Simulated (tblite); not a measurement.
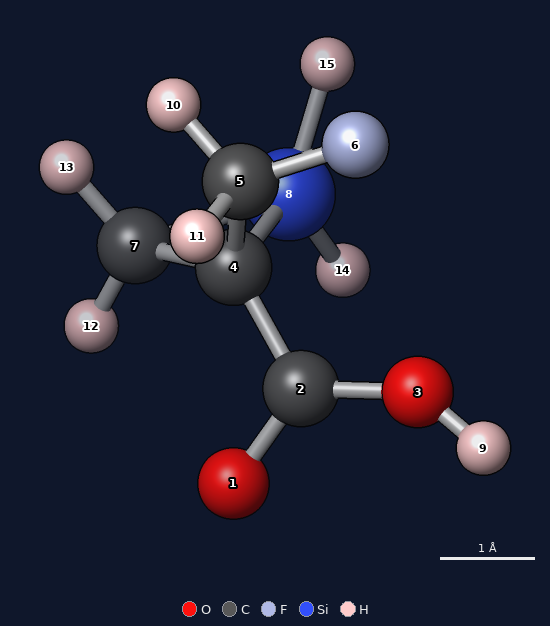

Figure 1. The starting structure (ball-and-stick view, seen at a tilt; atoms are numbered from 1 in the order of the input). Bond lengths as drawn: C–C 1.48 to 1.50 Å, C–F 1.34 Å, C–H 1.11 to 1.14 Å, C–O 1.29 to 1.34 Å, C–Si 1.85 to 1.91 Å, H–O 0.95 Å and H–Si 1.44 to 1.47 Å.

Run report: C4H7FO2Si, geometry relaxation (part 1 of 4)

C4H7FO2Si, computed with GFN2-xTB geometry optimisation, gas phase (tblite 0.8.0).

It belongs to a series of runs on one base structure; here: constitutional isomer.

Input file
```
{"job": {"kind": "relax", "xc": "GFN2-xTB", "basis": "xTB"}, "charge": 0, "multiplicity": 1}
O      1.030800    -1.237600     1.783500
C      1.151400    -0.664700     0.631900
O      2.213600    -0.732000    -0.179400
C     -0.048600     0.155200     0.266000
C      0.255700     1.545200    -0.206200
F      0.997900     1.606600    -1.315700
C     -1.422400    -0.145100     0.716400
Si    -1.097300    -0.865900    -0.954200
H      3.077300    -1.126400    -0.258300
H     -0.721300     2.069600    -0.264200
H      0.806100     2.038300     0.664600
H     -1.607000    -0.886100     1.542300
H     -2.222700     0.644200     0.712200
H     -0.978000    -2.304900    -1.006500
H     -1.440100    -0.088300    -2.154200
```

The first line tells a small driver script what to run in tblite; the rest is the geometry in Å.

Machine: 1 CPU thread, shared host.

Run as:
```bash
OMP_NUM_THREADS=1 python <driver script> task.json out
```

The program's output
```
step      E/eV     max force
  0    -724.84874    5.894
  1    -725.38579    5.524
  2    -725.63411    1.835
  3    -725.79400    1.524
  4    -726.04494    1.150
  5    -726.11210    0.793
  6    -726.17274    0.452
  7    -726.19012    0.341
  8    -726.20285    0.265
  9    -726.21268    0.314
 10    -726.22517    0.298
 11    -726.23646    0.255
 12    -726.24696    0.261
 13    -726.25673    0.263
 14    -726.26734    0.258
 15    -726.27947    0.331
 16    -726.29101    0.275
 17    -726.30203    0.271
 18    -726.31328    0.288
 19    -726.32296    0.267
 20    -726.33069    0.254
 21    -726.33870    0.225
 22    -726.34759    0.236
 23    -726.35719    0.234
 24    -726.36521    0.199
 25    -726.37195    0.199
 26    -726.37873    0.296
 27    -726.38420    0.374
 28    -726.39181    0.343
 29    -726.39943    0.415
 30    -726.40745    0.325
 31    -726.41567    0.293
 32    -726.42641    0.296
 33    -726.43595    0.291
 34    -726.44384    0.283
 35    -726.44865    0.494
 36    -726.44706    0.944
 37    -726.46096    0.184
 38    -726.46565    0.130
 39    -726.47541    0.303
 40    -726.47805    0.183
 41    -726.48433    0.111
 42    -726.48590    0.116
 43    -726.48695    0.108
 44    -726.48795    0.101
 45    -726.48876    0.065
 46    -726.48931    0.061
 47    -726.48959    0.048
 48    -726.48994    0.059
 49    -726.49025    0.074
 50    -726.49061    0.069
 51    -726.49104    0.060
 52    -726.49152    0.070
 53    -726.49201    0.092
 54    -726.49243    0.090
 55    -726.49274    0.063
 56    -726.49297    0.050
 57    -726.49317    0.046
 58    -726.49335    0.057
 59    -726.49352    0.057
 60    -726.49368    0.040
 61    -726.49380    0.026
 62    -726.49388    0.020
 63    -726.49394    0.020
 64    -726.49399    0.020
 65    -726.49405    0.022
 66    -726.49413    0.030
 67    -726.49423    0.029
 68    -726.49437    0.032
 69    -726.49452    0.032
 70    -726.49466    0.029
 71    -726.49477    0.035
 72    -726.49489    0.028
 73    -726.49504    0.024
 74    -726.49522    0.032
 75    -726.49542    0.039
 76    -726.49568    0.052
 77    -726.49607    0.061
 78    -726.49662    0.079
 79    -726.49724    0.073
 80    -726.49771    0.059
 81    -726.49764    0.075
 82    -726.49813    0.050
 83    -726.49835    0.045
 84    -726.49912    0.074
 85    -726.49972    0.055
 86    -726.49961    0.197
 87    -726.50081    0.035
 88    -726.50123    0.046
 89    -726.50025    0.259
 90    -726.50189    0.053
 91    -726.50228    0.057
 92    -726.49145    0.617
 93    -726.50311    0.042
 94    -726.50367    0.036
 95    -726.49934    0.441
 96    -726.50467    0.024
 97    -726.50518    0.025
 98    -726.50364    0.300
 99    -726.50582    0.034
100    -726.50613    0.049
101    -726.50618    0.185
102    -726.50676    0.070
103    -726.50701    0.069
104    -726.50811    0.181
105    -726.50911    0.045
106    -726.50995    0.044
107    -726.50814    0.346
108    -726.51139    0.060
109    -726.51219    0.066
110    -726.49879    0.693
111    -726.51351    0.067
112    -726.51442    0.067
113    -726.50291    0.708
114    -726.51648    0.059
115    -726.51764    0.076
116    -726.51735    0.407
117    -726.52023    0.122
118    -726.52114    0.136
119    -726.52359    0.329
120    -726.52595    0.141
121    -726.52831    0.081
122    -726.53261    0.108
123    -726.53472    0.176
124    -726.53638    0.102
125    -726.53757    0.106
126    -726.53908    0.163
127    -726.54078    0.117
128    -726.54213    0.096
129    -726.54399    0.119
130    -726.54458    0.107
131    -726.54543    0.070
132    -726.54585    0.070
133    -726.54646    0.057
134    -726.54672    0.041
135    -726.54689    0.028
136    -726.54699    0.030
137    -726.54711    0.049
138    -726.54729    0.049
139    -726.54750    0.042
140    -726.54772    0.038
141    -726.54789    0.033
142    -726.54804    0.037
143    -726.54817    0.040
144    -726.54828    0.024
145    -726.54833    0.017
146    -726.54837    0.018
147    -726.54841    0.017
148    -726.54845    0.021
149    -726.54849    0.020
150    -726.54854    0.022
151    -726.54859    0.025
152    -726.54864    0.023
153    -726.54869    0.022
154    -726.54876    0.021
155    -726.54881    0.016
156    -726.54885    0.012
157    -726.54887    0.011
158    -726.54889    0.009
```

Trajectory as extended XYZ (Å, eV, eV/Å), 53 of the 159 frames kept, from step=0 to step=158
```
15
Properties=species:S:1:pos:R:3:forces:R:3 step=0 energy=-724.84874
O     1.0308   -1.2376    1.7835    1.3090   1.1420  -4.0420
C     1.1514   -0.6647    0.6319   -0.9550  -1.8840   5.5020
O     2.2136   -0.7320   -0.1794   -1.8690   1.6350  -1.2690
C    -0.0486    0.1552    0.2660    2.4440  -0.3410  -1.9070
C     0.2557    1.5452   -0.2062   -0.5320   0.6380   2.7150
F     0.9979    1.6066   -1.3157    0.1530   0.2630  -0.6580
C    -1.4224   -0.1451    0.7164   -2.5270  -0.5820   1.5180
Si   -1.0973   -0.8659   -0.9542   -0.3400  -0.4900  -1.4120
H     3.0773   -1.1264   -0.2583   -0.0690  -0.6960   1.3740
H    -0.7213    2.0696   -0.2642    0.5640   0.0960  -0.7000
H     0.8061    2.0383    0.6646   -0.1410  -0.0950  -1.0870
H    -1.6070   -0.8861    1.5423    0.5280   1.0110  -0.6640
H    -2.2227    0.6442    0.7122    1.2950  -0.4160   0.4360
H    -0.9780   -2.3049   -1.0065    0.1410  -0.0130  -0.0990
H    -1.4401   -0.0883   -2.1542    0.0000  -0.2680   0.2930
15
Properties=species:S:1:pos:R:3:forces:R:3 step=3 energy=-725.79400
O     1.0809   -1.2665    1.7573    0.7950   0.1270  -1.0800
C     1.1391   -0.6668    0.6990    0.0490  -0.5870   0.8780
O     2.1597   -0.6841   -0.2177   -0.4320   0.3570  -0.0910
C    -0.0167    0.1257    0.2059   -0.2030  -0.1250   0.0210
C     0.2511    1.5562   -0.1476   -0.0110  -0.3010  -0.3100
F     0.9892    1.6236   -1.3188   -0.2480   0.3620   0.2480
C    -1.4606   -0.1673    0.7194    0.1810  -0.2130  -0.3520
Si   -1.1065   -0.8720   -0.9803   -0.1850  -0.3460  -0.3560
H     3.0365   -1.1385   -0.1949   -1.1360   0.1000   1.0110
H    -0.7030    2.0760   -0.2914    0.1860   0.1090  -0.2630
H     0.8129    2.0468    0.6386    0.3340   0.2790   0.0990
H    -1.5898   -0.8607    1.5370    0.2410   0.1570   0.1320
H    -2.1823    0.6422    0.7347    0.4590   0.1800   0.3620
H    -0.9712   -2.3103   -1.0126    0.1140  -0.0640  -0.1430
H    -1.4438   -0.0963   -2.1506   -0.1460  -0.0360  -0.1560
15
Properties=species:S:1:pos:R:3:forces:R:3 step=6 energy=-726.17274
O     1.2045   -1.3234    1.7160   -0.0160  -0.0500  -0.0020
C     1.1239   -0.6741    0.7069   -0.3060   0.0730  -0.3250
O     2.0858   -0.6204   -0.2328    0.1630   0.1190  -0.0810
C    -0.0340    0.0931    0.1923   -0.1250   0.2720   0.1180
C     0.2543    1.5410   -0.1402    0.0460   0.0910  -0.1220
F     0.9673    1.6773   -1.3079    0.1700  -0.0500  -0.1670
C    -1.4560   -0.1978    0.6818   -0.0490   0.0680   0.2050
Si   -1.1306   -0.9066   -1.0262    0.0240   0.1440   0.1530
H     2.8755   -1.1332   -0.0311    0.1410  -0.1330   0.3160
H    -0.6741    2.0900   -0.3313   -0.0840  -0.0480   0.1780
H     0.8447    2.0704    0.6262   -0.1300  -0.2420  -0.0230
H    -1.5462   -0.8337    1.5501    0.1360  -0.1460  -0.0010
H    -2.0991    0.6647    0.7908    0.0810   0.1260   0.0320
H    -0.9505   -2.3355   -1.0387    0.0780  -0.1590  -0.1510
H    -1.4699   -0.1037   -2.1778   -0.1320  -0.0660  -0.1300
15
Properties=species:S:1:pos:R:3:forces:R:3 step=9 energy=-726.21268
O     1.2120   -1.3259    1.6928   -0.2610  -0.0510  -0.1150
C     1.1042   -0.6740    0.6836    0.2230   0.1370   0.0030
O     2.0953   -0.6069   -0.2338    0.0960  -0.0260   0.0300
C    -0.0451    0.1119    0.2034    0.0650  -0.1360  -0.2760
C     0.2572    1.5465   -0.1550   -0.0380  -0.0130  -0.0160
F     0.9794    1.6784   -1.3211   -0.0600  -0.0630   0.0410
C    -1.4581   -0.1924    0.6959    0.0370   0.0310  -0.0110
Si   -1.1337   -0.9031   -1.0200   -0.0560   0.0080   0.0480
H     2.8624   -1.1405    0.0203   -0.0150   0.0280   0.1500
H    -0.6790    2.0885   -0.3193   -0.0180   0.0550  -0.0110
H     0.8386    2.0509    0.6249    0.0510  -0.0170   0.0150
H    -1.5269   -0.8460    1.5534    0.0610  -0.0310   0.0230
H    -2.0836    0.6811    0.8030   -0.0570   0.0500   0.1150
H    -0.9404   -2.3468   -1.0580    0.0310   0.1940  -0.0920
H    -1.4868   -0.1139   -2.1919   -0.0600  -0.1650   0.0960
15
Properties=species:S:1:pos:R:3:forces:R:3 step=12 energy=-726.24696
O     1.1737   -1.3365    1.6538   -0.1160   0.0090  -0.0740
C     1.1110   -0.6542    0.6588   -0.1020  -0.1480   0.0140
O     2.1258   -0.5965   -0.2285    0.0950  -0.0130   0.2430
C    -0.0452    0.1148    0.1723    0.0560  -0.0050   0.0600
C     0.2538    1.5501   -0.1701   -0.0330  -0.0530   0.0800
F     0.9820    1.6695   -1.3299   -0.1140   0.0950   0.0000
C    -1.4537   -0.1813    0.7114    0.1220  -0.0040  -0.0520
Si   -1.1485   -0.8974   -1.0061   -0.1780  -0.0970  -0.0980
H     2.8567   -1.1452    0.0933    0.0810   0.0470  -0.0240
H    -0.6858    2.0961   -0.3091    0.0910   0.0750  -0.1350
H     0.8390    2.0268    0.6243    0.0670   0.0770  -0.0380
H    -1.4970   -0.8604    1.5574    0.0430   0.1770  -0.0610
H    -2.0758    0.7010    0.8347    0.0790  -0.1930   0.1210
H    -0.9247   -2.3280   -1.0926    0.0260   0.0460  -0.0150
H    -1.5157   -0.1508   -2.1914   -0.1150  -0.0130  -0.0210
15
Properties=species:S:1:pos:R:3:forces:R:3 step=15 energy=-726.27947
O     1.1155   -1.3606    1.6108   -0.0750  -0.2400   0.2160
C     1.1039   -0.6547    0.6327   -0.0930  -0.1130  -0.0090
O     2.1685   -0.5794   -0.1868   -0.0450   0.1370   0.0910
C    -0.0415    0.1133    0.1397   -0.0790   0.0980  -0.0030
C     0.2486    1.5499   -0.1748    0.1150   0.1520  -0.1090
F     0.9644    1.6795   -1.3398    0.0480   0.1090  -0.1360
C    -1.4298   -0.1749    0.7140   -0.0830  -0.0950   0.0060
Si   -1.1934   -0.9021   -1.0042    0.0220   0.0960   0.0160
H     2.8619   -1.1442    0.1769    0.2330  -0.0360  -0.0140
H    -0.6768    2.1172   -0.3225    0.0110  -0.0090   0.0180
H     0.8521    2.0163    0.6154   -0.0200   0.0420  -0.0540
H    -1.4542   -0.8485    1.5564    0.0960  -0.0800   0.1130
H    -2.0514    0.6932    0.8909    0.0290   0.0040  -0.0350
H    -0.9018   -2.3064   -1.1330    0.0220  -0.2070   0.0350
H    -1.5703   -0.1907   -2.1977   -0.1830   0.1420  -0.1360
15
Properties=species:S:1:pos:R:3:forces:R:3 step=18 energy=-726.31328
O     1.0404   -1.4101    1.5851   -0.0640  -0.1100  -0.2020
C     1.0852   -0.6789    0.6205    0.0750   0.0690   0.2690
O     2.2085   -0.5544   -0.1158   -0.0520  -0.0480   0.1170
C    -0.0414    0.1218    0.1129    0.0620  -0.1110  -0.0690
C     0.2570    1.5652   -0.1939    0.0090  -0.0770  -0.1120
F     0.9530    1.7074   -1.3699    0.1030   0.0390  -0.0740
C    -1.4154   -0.1815    0.7177   -0.0480  -0.0380   0.0380
Si   -1.2341   -0.9006   -1.0094    0.2130   0.0020  -0.0970
H     2.9010   -1.1388    0.2399   -0.1300   0.1540  -0.0270
H    -0.6652    2.1384   -0.3351   -0.0430  -0.0300   0.0900
H     0.8651    2.0181    0.5983    0.0330   0.0590  -0.0740
H    -1.3993   -0.8452    1.5695    0.1070  -0.1540   0.0420
H    -2.0275    0.6799    0.9383   -0.0730   0.1100  -0.1240
H    -0.8803   -2.3059   -1.1623   -0.0920   0.1100   0.0790
H    -1.6514   -0.2074   -2.2177   -0.0980   0.0260   0.1450
15
Properties=species:S:1:pos:R:3:forces:R:3 step=21 energy=-726.33870
O     0.9964   -1.4611    1.5629   -0.0200   0.0190  -0.1670
C     1.0783   -0.6844    0.6378   -0.0330  -0.0640  -0.0310
O     2.2157   -0.5361   -0.0671   -0.0040   0.1050   0.0460
C    -0.0366    0.1180    0.0965    0.0570   0.0760   0.1540
C     0.2660    1.5670   -0.2167   -0.0240  -0.0610   0.0660
F     0.9596    1.7293   -1.3957   -0.0610  -0.0750   0.0690
C    -1.4133   -0.1917    0.7214    0.1270   0.0690  -0.0650
Si   -1.2267   -0.8951   -1.0213    0.0370   0.0180   0.0690
H     2.9117   -1.1209    0.2710   -0.0670   0.0430   0.0680
H    -0.6620    2.1422   -0.3314    0.0350  -0.0930  -0.0170
H     0.8748    2.0268    0.5747    0.0300  -0.0350  -0.1080
H    -1.3567   -0.8609    1.5790   -0.0100   0.0870  -0.2070
H    -2.0206    0.6817    0.9428    0.0280  -0.1500  -0.1000
H    -0.8817   -2.3006   -1.1645   -0.0690   0.0630   0.0370
H    -1.7093   -0.2064   -2.2114   -0.0250  -0.0020   0.1880
15
Properties=species:S:1:pos:R:3:forces:R:3 step=24 energy=-726.36521
O     0.9237   -1.5362    1.4871    0.1050  -0.0870  -0.0360
C     1.0643   -0.6927    0.6308    0.0020  -0.0360  -0.1760
O     2.2405   -0.4863    0.0148    0.0320   0.0990   0.0970
C    -0.0229    0.1251    0.0837   -0.0060   0.0970  -0.0100
C     0.2731    1.5627   -0.2396    0.0780   0.1530   0.0500
F     0.9527    1.7433   -1.4232   -0.0830  -0.1680  -0.0670
C    -1.3835   -0.1899    0.7179   -0.0540   0.0050  -0.0410
Si   -1.2289   -0.8862   -1.0214   -0.0710   0.0020   0.0660
H     2.9040   -1.0923    0.3722    0.0940  -0.0210   0.0390
H    -0.6532    2.1393   -0.3321   -0.0510  -0.0510  -0.0520
H     0.8987    2.0239    0.5291    0.1050   0.0350   0.1130
H    -1.2861   -0.8673    1.5592   -0.1040   0.0120  -0.0370
H    -1.9966    0.6673    0.9577   -0.0630  -0.0030  -0.0480
H    -0.8826   -2.2782   -1.1829    0.0110  -0.1470   0.0260
H    -1.8075   -0.2247   -2.1753    0.0050   0.1100   0.0770
15
Properties=species:S:1:pos:R:3:forces:R:3 step=27 energy=-726.38420
O     0.9060   -1.5928    1.4229   -0.0630  -0.2780  -0.0140
C     1.0575   -0.7075    0.6126    0.0310   0.2440   0.1030
O     2.2552   -0.4389    0.0827    0.3420   0.0790  -0.1280
C    -0.0118    0.1432    0.0915   -0.0630  -0.1920  -0.1520
C     0.2891    1.5757   -0.2420   -0.0530  -0.1400  -0.0310
F     0.9358    1.7179   -1.4481    0.0060  -0.0350  -0.0460
C    -1.3718   -0.1854    0.7056   -0.1090   0.0040   0.1010
Si   -1.2254   -0.8844   -1.0146    0.0190  -0.1730  -0.1410
H     2.9095   -1.0692    0.4208    0.0270   0.0450   0.0220
H    -0.6553    2.1207   -0.3386    0.0580   0.1380   0.0310
H     0.9334    2.0345    0.5135    0.0290   0.0930  -0.0020
H    -1.2710   -0.8694    1.5314   -0.1090  -0.0900   0.2230
H    -2.0022    0.6531    0.9367   -0.1500   0.1870   0.0500
H    -0.8943   -2.2861   -1.1739    0.0110   0.0070   0.0120
H    -1.8591   -0.2033   -2.1224    0.0240   0.1130  -0.0300
```

Cost: the GFN2-xTB geometry optimisation behind this (15 atoms in its input) needed 1.8 s of wall time on one thread of Arm Neoverse N1, with a peak memory of 0.18 GiB. The machine was shared, so the time is rough.
